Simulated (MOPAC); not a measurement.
Single-point calculation of C₃H₇Al (charge +1)

- system: C₃H₇Al, charge +1, multiplicity 2
- method: PM7, unrestricted, dispersion built in (MOPAC 23.2.5)

The geometry was optimised with PM7.

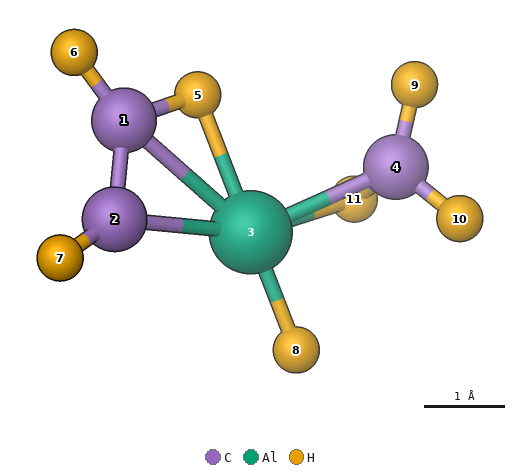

*The structure as given in the input (ball-and-stick view, seen at a tilt; atoms are numbered from 1 in the order of the input). Sticks mark near contacts.*

The input (mol.mop):
```
PM7 CHARGE=1 1SCF DISP AUX(PRECISION=6) T=10M THREADS=1
C3H7Al energy

C -0.597820 1 1.542532 1 0.517698 1
C 0.192106 1 1.211508 1 1.552490 1
Al 0.187535 1 -0.569168 1 0.440528 1
C 0.454441 1 -1.385487 1 -1.428915 1
H -0.789947 1 0.780986 1 -0.390810 1
H -1.115110 1 2.465546 1 0.317328 1
H 0.530920 1 1.715413 1 2.417971 1
H 0.881232 1 -1.843906 1 1.138270 1
H 0.162538 1 -0.945417 1 -2.357200 1
H 1.342452 1 -2.002271 1 -1.470511 1
H -0.412254 1 -1.935096 1 -0.841630 1
```

Hardware: 1 thread of Intel Xeon @ 2.50GHz (Skylake/Cascade Lake), 192 GiB of memory available, shared host.

Launch command:
```bash
mopac mol.mop
```

The program's output:
```
MOPAC v23.2.5
PM7 CALCULATION RESULTS

 *  PM7        - The PM7 Hamiltonian to be used
 *
 *
 *
 *                 CHARGE ON SYSTEM = +1
 *
 *
 *
 *  1SCF       - DO 1 SCF AND THEN STOP
 *  THREADS=1  - MULTI-THREADING NOT USED
 *  AUX        - OUTPUT AUXILIARY INFORMATION
 *  DISP       - PRINT DISPERSION AND HYDROGEN BOND ENERGIES
PM7 CHARGE=1 1SCF DISP AUX(PRECISION=6) T=10M THREADS=1
 C3H7Al energy

   ATOM   CHEMICAL          X               Y               Z
  NUMBER   SYMBOL      (ANGSTROMS)     (ANGSTROMS)     (ANGSTROMS)

     1       C         -0.59782000  *   1.54253200  *   0.51769800  *
     2       C          0.19210600  *   1.21150800  *   1.55249000  *
     3      Al          0.18753500  *  -0.56916800  *   0.44052800  *
     4       C          0.45444100  *  -1.38548700  *  -1.42891500  *
     5       H         -0.78994700  *   0.78098600  *  -0.39081000  *
     6       H         -1.11511000  *   2.46554600  *   0.31732800  *
     7       H          0.53092000  *   1.71541300  *   2.41797100  *
     8       H          0.88123200  *  -1.84390600  *   1.13827000  *
     9       H          0.16253800  *  -0.94541700  *  -2.35720000  *
    10       H          1.34245200  *  -2.00227100  *  -1.47051100  *
    11       H         -0.41225400  *  -1.93509600  *  -0.84163000  *

          CARTESIAN COORDINATES

    NO.       ATOM           X           Y           Z

     1         C         -0.5978      1.5425      0.5177
     2         C          0.1921      1.2115      1.5525
     3        Al          0.1875     -0.5692      0.4405
     4         C          0.4544     -1.3855     -1.4289
     5         H         -0.7899      0.7810     -0.3908
     6         H         -1.1151      2.4655      0.3173
     7         H          0.5309      1.7154      2.4180
     8         H          0.8812     -1.8439      1.1383
     9         H          0.1625     -0.9454     -2.3572
    10         H          1.3425     -2.0023     -1.4705
    11         H         -0.4123     -1.9351     -0.8416

           Empirical Formula: C3 H7 Al  =    11 atoms

      MOLECULAR POINT GROUP   :   C1

          UHF CALCULATION, NO. OF ALPHA ELECTRONS =   11
                           NO. OF BETA  ELECTRONS =   10

 -------------------------------------------------------------------------------
 PM7 CHARGE=1 1SCF DISP AUX(PRECISION=6) T=10M THREADS=1
 C3H7Al energy

     1SCF WAS SPECIFIED, SO BFGS WAS NOT USED
     SCF FIELD WAS ACHIEVED

                              PM7 CALCULATION

          FINAL HEAT OF FORMATION =        230.74310 KCAL/MOL =     965.42914 KJ/MOL

          TOTAL ENERGY            =     -11948.87121 KCAL/MOL = ELECTRONIC ENERGY + CORE-CORE REPULSION
          ENERGY OF ATOMS         =      12180.09827 KCAL/MOL
                              SUM =        231.22705 KCAL/MOL
          DISPERSION ENERGY       =         -0.48395 KCAL/MOL
                              SUM =        230.74310 KCAL/MOL = FINAL HEAT OF FORMATION

          TOTAL ENERGY            =       -518.15210 EV
          ELECTRONIC ENERGY       =      -1710.35698 EV
          CORE-CORE REPULSION     =       1192.20488 EV
          COSMO AREA              =        124.85 SQUARE ANGSTROMS
          COSMO VOLUME            =        114.04 CUBIC ANGSTROMS

          IONIZATION POTENTIAL    =         15.458287 EV
          ALPHA SOMO LUMO (EV)    =        -15.536 -6.223
          BETA  SOMO LUMO (EV)    =        -15.458 -8.896
          NO. OF ALPHA ELECTRONS  =         11
          NO. OF BETA  ELECTRONS  =         10
          MOLECULAR WEIGHT        =         70.0698         POINT GROUP:  C1

          MOLECULAR DIMENSIONS (Angstroms)

            Atom       Atom       Distance
            H     9    H     7     5.47887
            H     8    H     6     4.65674
            H    10    H    11     1.71127

          SCF CALCULATIONS        =          1

          WALL-CLOCK TIME         =      0.023 SECONDS
          COMPUTATION TIME        =      0.024 SECONDS

   ATOM   CHEMICAL          X               Y               Z
  NUMBER   SYMBOL      (ANGSTROMS)     (ANGSTROMS)     (ANGSTROMS)

     1       C         -0.59782000  *   1.54253200  *   0.51769800  *
     2       C          0.19210600  *   1.21150800  *   1.55249000  *
     3      Al          0.18753500  *  -0.56916800  *   0.44052800  *
     4       C          0.45444100  *  -1.38548700  *  -1.42891500  *
     5       H         -0.78994700  *   0.78098600  *  -0.39081000  *
     6       H         -1.11511000  *   2.46554600  *   0.31732800  *
     7       H          0.53092000  *   1.71541300  *   2.41797100  *
     8       H          0.88123200  *  -1.84390600  *   1.13827000  *
     9       H          0.16253800  *  -0.94541700  *  -2.35720000  *
    10       H          1.34245200  *  -2.00227100  *  -1.47051100  *
    11       H         -0.41225400  *  -1.93509600  *  -0.84163000  *

                             CARTESIAN COORDINATES

   1    C       -0.597820000     1.542532000     0.517698000
   2    C        0.192106000     1.211508000     1.552490000
   3   Al        0.187535000    -0.569168000     0.440528000
   4    C        0.454441000    -1.385487000    -1.428915000
   5    H       -0.789947000     0.780986000    -0.390810000
   6    H       -1.115110000     2.465546000     0.317328000
   7    H        0.530920000     1.715413000     2.417971000
   8    H        0.881232000    -1.843906000     1.138270000
   9    H        0.162538000    -0.945417000    -2.357200000
  10    H        1.342452000    -2.002271000    -1.470511000
  11    H       -0.412254000    -1.935096000    -0.841630000

           Empirical Formula: C3 H7 Al  =    11 atoms

      MOLECULAR POINT GROUP   :   C1

          ALPHA EIGENVALUES
 -33.46687 -32.19961 -25.69218 -21.54795 -21.28539 -21.23194 -19.17253 -18.56581
 -17.55581 -16.49262 -15.53631  -6.22320  -4.38885  -3.99338  -3.15222  -1.84337
  -1.59701  -0.42448  -0.24573   0.15031   0.66417   1.13531   2.22452  11.47316
  11.97114  12.32007  13.79498  15.56886

           BETA EIGENVALUES
 -33.40653 -31.67001 -25.65091 -21.30696 -21.22624 -20.91449 -19.11444 -17.40891
 -16.47742 -15.45829  -8.89606  -6.01407  -4.31085  -3.82513  -2.99652  -1.76508
  -1.37200  -0.36251  -0.09056   0.28697   0.68142   1.14654   2.23621  11.63123
  12.16619  12.93322  13.92506  15.72139

              NET ATOMIC CHARGES AND DIPOLE CONTRIBUTIONS

  ATOM NO.   TYPE          CHARGE      No. of ELECS.   s-Pop       p-Pop       d-Pop
    1          C          -0.116926        4.1169     1.05666     3.06026
    2          C          -0.150034        4.1500     1.12423     3.02580
    3         Al           0.225238        2.7748     0.12027     1.82682     0.82767
    4          C          -0.182895        4.1829     1.11262     3.07027
    5          H           0.152617        0.8474     0.84738
    6          H           0.207536        0.7925     0.79246
    7          H           0.204501        0.7955     0.79550
    8          H          -0.018256        1.0183     1.01826
    9          H           0.201090        0.7989     0.79891
   10          H           0.246217        0.7538     0.75378
   11          H           0.230911        0.7691     0.76909
 DIPOLE           X         Y         Z       TOTAL
 POINT-CHG.    -0.386    -1.641    -3.583     3.959
 HYBRID        -1.490    -0.027    -0.851     1.716
 SUM           -1.877    -1.668    -4.433     5.095

          ATOMIC ORBITAL ELECTRON POPULATIONS

     Atom    s        px        py        pz      x^2-y^2     xz        z^2       yz        xy
    1  C   1.05666   1.04511   1.03188   0.98327
    2  C   1.12423   0.86460   1.18988   0.97133
    3 Al   0.12027   0.38069   0.72594   0.72019   0.13629   0.09407   0.11607   0.29743   0.18380
    4  C   1.11262   1.08013   0.91307   1.07707
    5  H   0.84738
    6  H   0.79246
    7  H   0.79550
    8  H   1.01826
    9  H   0.79891
   10  H   0.75378
   11  H   0.76909

                    (SZ)    =    0.500000
                    (S**2)  =    0.758243

          ATOMIC ORBITAL SPIN POPULATIONS

    Atom   Total    s     px     py     pz   x^2-y^2  xz     z^2    yz     xy
         Atomic
    1  C -0.0083 -0.001 -0.003 -0.002 -0.003
    2  C  0.0656  0.007 -0.001  0.058  0.002
    3 Al  0.1185  0.040  0.098 -0.014 -0.043  0.001  0.005  0.024 -0.002  0.011
    4  C  0.7500  0.020  0.037  0.487  0.206
    5  H -0.0012 -0.001
    6  H  0.0024  0.002
    7  H  0.0011  0.001
    8  H  0.0649  0.065
    9  H -0.0185 -0.018
   10  H  0.0068  0.007
   11  H  0.0187  0.019

 *                    *
 * JOB ENDED NORMALLY *
 *                    *

 TOTAL JOB TIME:             0.03 SECONDS

 == MOPAC DONE ==
```

Key numbers:

- outcome: converged
- total energy: −19.041738 hartree
- dispersion energy: −0.000771 hartree
- heat of formation: 230.74 kcal/mol
- basis functions: 28
- ⟨S²⟩: 0.758
- peak memory: 0.071 GiB

Notes:

MOPAC's energies along a path are heats of formation.
